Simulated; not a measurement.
# Layer-resolved density of states of W(210)

The density of states of W(210), projected onto the atoms of each layer (PBE, 20 × 10 k-points in the plane). Symbols along the top name the layers, the dashed line is the Fermi level. The brightest or darkest 1 % of values share one colour.

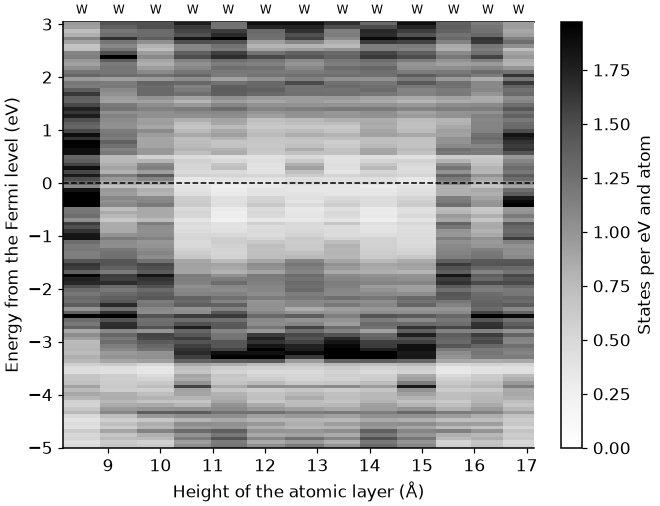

Within 1 eV of the Fermi level the lowest layer holds 1.65 states per eV and atom, the topmost 1.37 and the middle one 0.56. Near the lower face the layers keep the bulk's spacing, near the upper one they are relaxed. Only some of the empty bands were computed, so the map stops below the last of them and may lack states near its top. Spin–orbit coupling is left out.

Cost of the run (SCF and DOS, PBE, W, 13 atoms, k-mesh 20×10×1, cutoff 420 eV): 9.9 min of wall time on 4 threads of Arm Neoverse N1, shared host.
